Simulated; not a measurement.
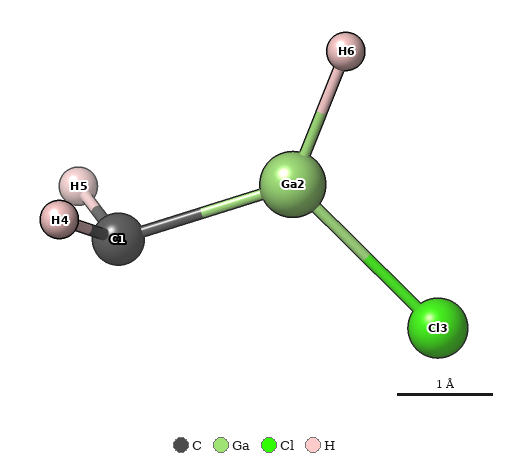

Figure 1. The starting structure (ball-and-stick view, seen at a tilt; atoms are numbered from 1 in the order of the input). Sticks mark near contacts. Bond lengths as drawn: Cl–Ga 2.16 Å, C–Ga 1.95 Å, C–H 1.09 Å and Ga–H 1.56 Å.

Geometry relaxation, with input and output: CH₃ClGa

The run: geometry relaxation of CH₃ClGa, multiplicity 2. Method and program: B3LYP/def2-SVP, UKS.

Figures and captions count atoms from 1; the log counts them from 0 in places.

## The program's output
```
The last accepted step is kept in runs//last_step.txt (removed where the run ends without a failure and the disk answers)
Functional definition: B3LYP
  name "B3LYP"
  parameter a0 = 0.2
  parameter ax = 0.72
  parameter ac = 0.81
  exchange = (1 - a0 - ax)*slater_x + ax*b88_x + a0*exact_x
  correlation = (1 - ac)*vwn_rpa_c + ac*lyp_c
833 factors; integrals over basis functions are off by at most 4.5e-4 eV
mean field evaluation 1: about -65971.1041 eV, gradient 3.2e1 eV
mean field evaluation 2: about -65965.6018 eV, gradient 4.5e1 eV
mean field evaluation 4: about -65976.1385 eV, gradient 1.2e0 eV
mean field evaluation 8: about -65976.1528 eV, gradient 4.8e-2 eV
mean field evaluation 16: about -65976.1528 eV, gradient 4.5e-5 eV
mean field -65976.15284453 eV, -2424.5788967938 hartree, gradient 4.5e-5 eV, S^2 0.753247; 0 other end points of the search recorded, 0 dependent functions left out
the calculation of the forces begins
reference -65976.15306806 eV, -2424.5789050085 hartree; 29, 28 occupied and 50, 51 virtual orbitals, 833 factors
relax step   1: F+E_penalty+E_count = -65976.15284453 eV  Δ(F+E_penalty+E_count) = +0.000e0 eV  max|allowed force component| = 1.232e0 eV/Å  Δτ_max = 0.0000 Å  (29 SCF iters, accepted)
these checks for a lower state are left out or cut short: starts, cluster_reference, orbital_swaps, neighbouring_geometries, increment
833 factors; integrals over basis functions are off by at most 5.5e-4 eV
mean field -65976.32956815 eV, -2424.5853912672 hartree, gradient 2.5e-5 eV, S^2 0.754233; 0 other end points of the search recorded, 0 dependent functions left out
[... from here on the field's lines of each further geometry are left out, up to the last ...]
relax step   2: F+E_penalty+E_count = -65976.32956815 eV  Δ(F+E_penalty+E_count) = -1.767e-1 eV  max|allowed force component| = 1.377e0 eV/Å  Δτ_max = 0.1949 Å  (30 SCF iters, accepted)
relax step   3: F+E_penalty+E_count = -65976.44030039 eV  Δ(F+E_penalty+E_count) = -1.107e-1 eV  max|allowed force component| = 5.388e-1 eV/Å  Δτ_max = 0.0707 Å  (32 SCF iters, accepted)
relax step   4: F+E_penalty+E_count = -65976.46910271 eV  Δ(F+E_penalty+E_count) = -2.880e-2 eV  max|allowed force component| = 3.625e-1 eV/Å  Δτ_max = 0.1738 Å  (32 SCF iters, accepted)
relax step   5: F+E_penalty+E_count = -65976.50010069 eV  Δ(F+E_penalty+E_count) = -3.100e-2 eV  max|allowed force component| = 3.111e-1 eV/Å  Δτ_max = 0.2000 Å  (30 SCF iters, accepted)
relax step   6: F+E_penalty+E_count = -65976.53911100 eV  Δ(F+E_penalty+E_count) = -3.901e-2 eV  max|allowed force component| = 4.064e-1 eV/Å  Δτ_max = 0.2000 Å  (31 SCF iters, accepted)
relax step   7: F+E_penalty+E_count = -65976.55747828 eV  Δ(F+E_penalty+E_count) = -1.837e-2 eV  max|allowed force component| = 8.099e-1 eV/Å  Δτ_max = 0.1958 Å  (31 SCF iters, accepted)
relax step   8: F+E_penalty+E_count = -65976.61389897 eV  Δ(F+E_penalty+E_count) = -5.642e-2 eV  max|allowed force component| = 2.509e-1 eV/Å  Δτ_max = 0.2000 Å  (31 SCF iters, accepted)
relax step   9: F+E_penalty+E_count = -65976.62295720 eV  Δ(F+E_penalty+E_count) = -9.058e-3 eV  max|allowed force component| = 1.973e-1 eV/Å  Δτ_max = 0.2000 Å  (31 SCF iters, accepted)
relax step  10: F+E_penalty+E_count = -65976.62325935 eV  Δ(F+E_penalty+E_count) = -3.022e-4 eV  max|allowed force component| = 1.283e-1 eV/Å  Δτ_max = 0.0381 Å  (29 SCF iters, accepted)
relax step  11: F+E_penalty+E_count = -65976.62603797 eV  Δ(F+E_penalty+E_count) = -2.779e-3 eV  max|allowed force component| = 5.504e-2 eV/Å  Δτ_max = 0.0487 Å  (28 SCF iters, accepted)
relax step  12: F+E_penalty+E_count = -65976.62656028 eV  Δ(F+E_penalty+E_count) = -5.223e-4 eV  max|allowed force component| = 1.051e-2 eV/Å  Δτ_max = 0.0159 Å  (26 SCF iters, accepted)
the calculation of the forces begins
reference -65976.62682274 eV, -2424.5963151718 hartree; 29, 28 occupied and 50, 51 virtual orbitals, 833 factors
relax step  13: F+E_penalty+E_count = -65976.62659440 eV  Δ(F+E_penalty+E_count) = -3.412e-5 eV  max|allowed force component| = 4.537e-3 eV/Å  Δτ_max = 0.0039 Å  (21 SCF iters, accepted)
833 factors; integrals over basis functions are off by at most 5.7e-4 eV
mean field evaluation 96: about -65972.6290 eV, gradient 3.0e1 eV
```

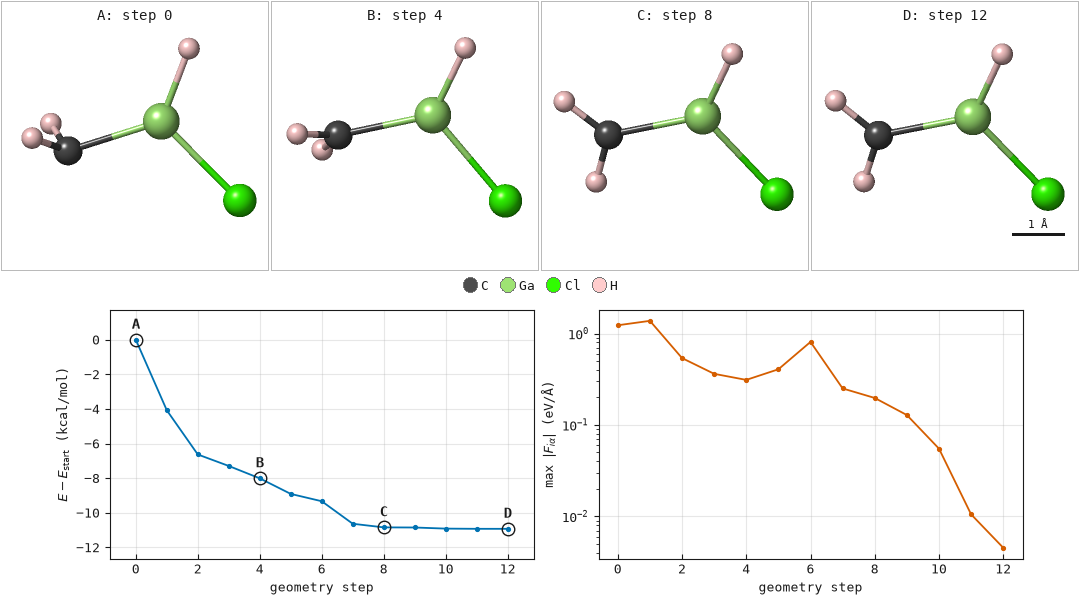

Figure 2. Frames of the relaxation (ball-and-stick view, seen at a tilt) above the curves, on which the letters mark them (the first geometry is step 0 here and step 1 in the log).

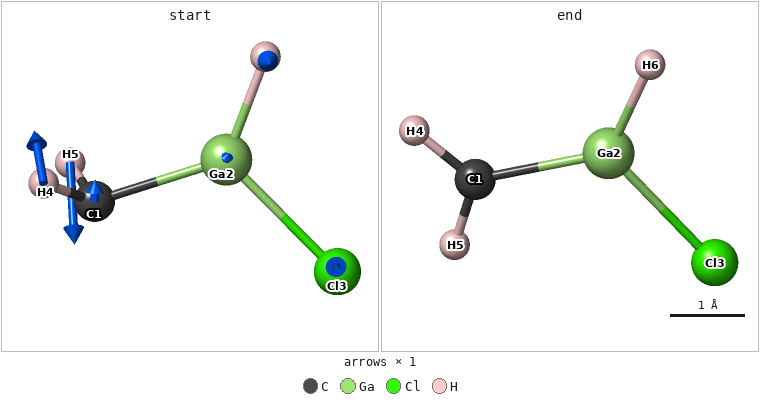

Figure 3. Before (left) and after (right) the relaxation, at one scale (ball-and-stick view, seen at a tilt). The blue arrows give the displacements, at true length. Over 12 geometry steps the energy falls by 10.9 kcal/mol. Largest force component: 1.2 eV/Å at the start, 0.0045 eV/Å at the end. The largest move after the best rigid fit is that of H5, 1.18 Å. Largest moves by element: H 1.18 Å, Cl 0.52 Å, C 0.30 Å, Ga 0.13 Å. Distances before and after: C1–Ga2 1.952 → 1.933 Å, Ga2–Cl3 2.160 → 2.177 Å, C1–H4 1.093 → 1.097 Å. Among the angles that change: Ga2–C1–H4 110.2° → 123.1°, Ga2–C1–H5 109.9° → 122.3°, H4–C1–H5 107.4° → 114.6°. (Atoms are counted from 1 in the order of the input.)

```
mean field -65976.62659440 eV, -2424.5963067805 hartree, gradient 5.1e-5 eV, S^2 0.753328; 1 other end points of the search recorded, 0 dependent functions left out
the calculation of the forces begins
reference -65976.62682274 eV, -2424.5963151718 hartree; 29, 28 occupied and 50, 51 virtual orbitals, 833 factors
Total energy: -65976.62682274 eV, -2424.5963151718 hartree
Atom 0 at    -0.535012     0.625316    -0.432532 Å, force    -0.004537     0.003171    -0.001194 eV/Å
Atom 1 at     0.970408    -0.500557     0.018474 Å, force     0.001717    -0.001292     0.000504 eV/Å
Atom 2 at     0.528265    -2.149306     1.368907 Å, force    -0.000328    -0.000634     0.000495 eV/Å
Atom 3 at    -0.456325     1.491470    -1.101107 Å, force     0.001726    -0.001108     0.000268 eV/Å
Atom 4 at    -1.541170     0.444777    -0.035799 Å, force     0.001377    -0.000826     0.000379 eV/Å
Atom 5 at     2.452134    -0.385200    -0.454244 Å, force     0.000047     0.000689    -0.000452 eV/Å
Dipole moment:    -0.069904     0.404525    -0.284827 e Å
```

## Trajectory as extended XYZ (Å, eV, eV/Å), 13 frames, from step=1 to step=13
```
6
Properties=species:S:1:pos:R:3:forces:R:3 step=1 energy=-65976.15285
C    -0.7305    0.5883   -0.2007    1.2317  -0.1490  -0.9372
Ga    0.8463   -0.5381    0.0357   -0.2571  -0.0880   0.3874
Cl    0.8650   -1.7948    1.7928    0.0788  -0.2130   0.2266
H    -0.4359    1.6372   -0.2838   -0.3397   0.5228   0.4191
H    -1.2459    0.3187   -1.1260   -0.7405  -0.1316   0.0091
H     2.1193   -0.6848   -0.8543    0.0268   0.0589  -0.1049
6
Properties=species:S:1:pos:R:3:forces:R:3 step=2 energy=-65976.32957
C    -0.6018    0.6050   -0.3460   -0.8130   1.0881  -1.0871
Ga    0.8981   -0.5907    0.0671   -0.2499   0.2250  -0.0996
Cl    0.9085   -1.8563    1.8379   -0.0811   0.0832  -0.0546
H    -0.5518    1.7453   -0.2477    0.0990  -1.3768   0.1517
H    -1.4094    0.3565   -1.1240    0.9806   0.0164   1.0785
H     2.1747   -0.7333   -0.8236    0.0644  -0.0359   0.0112
6
Properties=species:S:1:pos:R:3:forces:R:3 step=3 energy=-65976.44030
C    -0.5707    0.6208   -0.4053   -0.3929   0.3523  -0.2912
Ga    0.9063   -0.5728    0.0318   -0.0520   0.1356  -0.1403
Cl    0.8561   -1.8134    1.8174   -0.0690   0.0320   0.0017
H    -0.5593    1.7151   -0.1962    0.0559  -0.5388  -0.0028
H    -1.4218    0.3256   -1.0636    0.4324   0.0452   0.4013
H     2.2076   -0.7488   -0.8204    0.0255  -0.0262   0.0313
6
Properties=species:S:1:pos:R:3:forces:R:3 step=4 energy=-65976.46910
C    -0.5554    0.6187   -0.4423   -0.0423  -0.0706  -0.0812
Ga    0.9234   -0.5750   -0.0434   -0.1112   0.0792   0.3625
Cl    0.7652   -1.8002    1.7758   -0.0195   0.1017  -0.2655
H    -0.5091    1.6978   -0.2431    0.0375  -0.0305  -0.0132
H    -1.4935    0.2898   -0.9093    0.0237  -0.0110   0.0809
H     2.2878   -0.7044   -0.7739    0.1118  -0.0688  -0.0834
6
Properties=species:S:1:pos:R:3:forces:R:3 step=5 energy=-65976.50010
C    -0.5468    0.6207   -0.4482   -0.2776  -0.3027  -0.1233
Ga    0.9434   -0.5422   -0.0445   -0.0009  -0.0558   0.2142
Cl    0.6808   -1.8450    1.6966    0.0113   0.0218  -0.1525
H    -0.4494    1.7083   -0.3841   -0.0864   0.1195  -0.0960
H    -1.5480    0.2351   -0.7248    0.3111   0.2256   0.1691
H     2.3383   -0.6504   -0.7313    0.0425  -0.0085  -0.0114
6
Properties=species:S:1:pos:R:3:forces:R:3 step=6 energy=-65976.53911
C    -0.5490    0.6304   -0.4370   -0.3023  -0.1271  -0.0628
Ga    0.9416   -0.5248   -0.0053    0.0787  -0.0855   0.0592
Cl    0.6661   -1.9469    1.6311   -0.0333   0.0411  -0.1042
H    -0.4139    1.7137   -0.5808   -0.1214  -0.1468  -0.0689
H    -1.5817    0.2433   -0.5705    0.4064   0.2760   0.1348
H     2.3552   -0.5891   -0.6738   -0.0280   0.0422   0.0420
6
Properties=species:S:1:pos:R:3:forces:R:3 step=7 energy=-65976.55748
C    -0.5419    0.6269   -0.4340   -0.5452   0.3335  -0.1632
Ga    0.9535   -0.5206    0.0078    0.0849  -0.0540   0.0263
Cl    0.6067   -2.0235    1.5570    0.0041   0.0706  -0.1270
H    -0.3882    1.6868   -0.7730   -0.2671  -0.8099   0.1919
H    -1.6042    0.2627   -0.3771    0.8032   0.4549  -0.0156
H     2.3924   -0.5059   -0.6169   -0.0799   0.0049   0.0876
6
Properties=species:S:1:pos:R:3:forces:R:3 step=8 energy=-65976.61390
C    -0.5400    0.6223   -0.4370   -0.1313   0.0990  -0.0216
Ga    0.9669   -0.5061    0.0152   -0.0347  -0.0275  -0.0101
Cl    0.5633   -2.0861    1.4607    0.0001   0.0168  -0.0349
H    -0.4163    1.5953   -0.9434   -0.0785  -0.2167   0.0720
H    -1.5823    0.3474   -0.1972    0.2509   0.1075  -0.0364
H     2.4267   -0.4463   -0.5346   -0.0065   0.0210   0.0310
6
Properties=species:S:1:pos:R:3:forces:R:3 step=9 energy=-65976.62296
C    -0.5220    0.6312   -0.4389   -0.1973   0.0163   0.0092
Ga    0.9693   -0.5016    0.0075    0.1454  -0.0107   0.0285
Cl    0.5067   -2.1362    1.3693   -0.0014   0.0021  -0.0161
H    -0.4754    1.5051   -1.1032    0.0162  -0.0680   0.0498
H    -1.5148    0.4155   -0.0217    0.0082   0.0858  -0.0602
H     2.4545   -0.3875   -0.4494    0.0289  -0.0255  -0.0112
6
Properties=species:S:1:pos:R:3:forces:R:3 step=10 energy=-65976.62326
C    -0.5385    0.6167   -0.4294    0.1066   0.0712  -0.0328
Ga    0.9889   -0.4858    0.0162   -0.1283  -0.0432  -0.0010
Cl    0.4999   -2.1351    1.3494    0.0440  -0.0350   0.0327
H    -0.4670    1.4757   -1.1075   -0.0294   0.0164  -0.0113
H    -1.5388    0.4442   -0.0144    0.0259  -0.0346   0.0042
H     2.4737   -0.3892   -0.4506   -0.0187   0.0252   0.0082
6
Properties=species:S:1:pos:R:3:forces:R:3 step=11 energy=-65976.62604
C    -0.5383    0.6276   -0.4360    0.0135  -0.0136   0.0181
Ga    0.9690   -0.4975    0.0158   -0.0134  -0.0550   0.0382
Cl    0.5388   -2.1470    1.3764   -0.0087   0.0471  -0.0345
H    -0.4571    1.5045   -1.0898    0.0029  -0.0028  -0.0066
H    -1.5464    0.4381   -0.0484    0.0062  -0.0002  -0.0010
H     2.4523   -0.3992   -0.4543   -0.0005   0.0245  -0.0141
6
Properties=species:S:1:pos:R:3:forces:R:3 step=12 energy=-65976.62656
C    -0.5357    0.6261   -0.4329    0.0105  -0.0006  -0.0020
Ga    0.9707   -0.4993    0.0175   -0.0039  -0.0023   0.0019
Cl    0.5291   -2.1477    1.3682   -0.0049  -0.0051   0.0051
H    -0.4577    1.4930   -1.1006   -0.0021  -0.0019   0.0016
H    -1.5411    0.4430   -0.0358   -0.0036   0.0020  -0.0001
H     2.4531   -0.3886   -0.4527    0.0040   0.0080  -0.0065
6
Properties=species:S:1:pos:R:3:forces:R:3 step=13 energy=-65976.62659
C    -0.5350    0.6253   -0.4325   -0.0045   0.0032  -0.0012
Ga    0.9704   -0.5006    0.0185    0.0017  -0.0013   0.0005
Cl    0.5283   -2.1493    1.3689   -0.0003  -0.0006   0.0005
H    -0.4563    1.4915   -1.1011    0.0017  -0.0011   0.0003
H    -1.5412    0.4448   -0.0358    0.0014  -0.0008   0.0004
H     2.4521   -0.3852   -0.4542    0.0000   0.0007  -0.0005
```

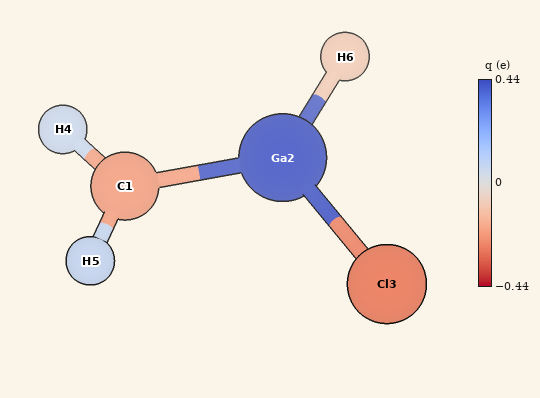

Figure 4. Mulliken charges, as the colour of each atom (ball-and-stick view, seen at a tilt; atoms are numbered from 1 in the order of the input). By element: C −0.21, Ga +0.42, Cl −0.26 and H −0.10 to +0.08 e.

The run was set up as follows.

## Input file
```yaml
crystal:
  periodic: [false, false, false]
  atoms:
    - {symbol: C, position_ang: [-0.730500, 0.588300, -0.200700]}
    - {symbol: Ga, position_ang: [0.846300, -0.538100, 0.035700]}
    - {symbol: Cl, position_ang: [0.865000, -1.794800, 1.792800]}
    - {symbol: H, position_ang: [-0.435900, 1.637200, -0.283800]}
    - {symbol: H, position_ang: [-1.245900, 0.318700, -1.126000]}
    - {symbol: H, position_ang: [2.119300, -0.684800, -0.854300]}
basis:
  gaussian: {orbitals: def2-SVP}
hamiltonian: {xc: {name: B3LYP}}
magnetization: {spin_polarized: true, initial_magnetization: 1}
relax: {}
```

Launch command:
```bash
dft run molecule.yaml --threads 1 --pin off --max-ram 3480MiB --events-out events.jsonl --progress --plain --runs-dir runs
```

## Summary

| quantity | value |
| --- | --- |
| outcome | converged |
| total energy | −2424.596315 hartree |
| basis functions | 79 |
| largest force | 0.006 eV/Å |
| ⟨S²⟩ | 0.753 |
| SCF solution under orbital rotations | stable |
| dipole moment | 2.40 D |
| hardware | 1 thread of Arm Neoverse N1, 54 GiB of memory available, shared host |
| wall time | 1.9 min |
| peak memory | 0.22 GiB |
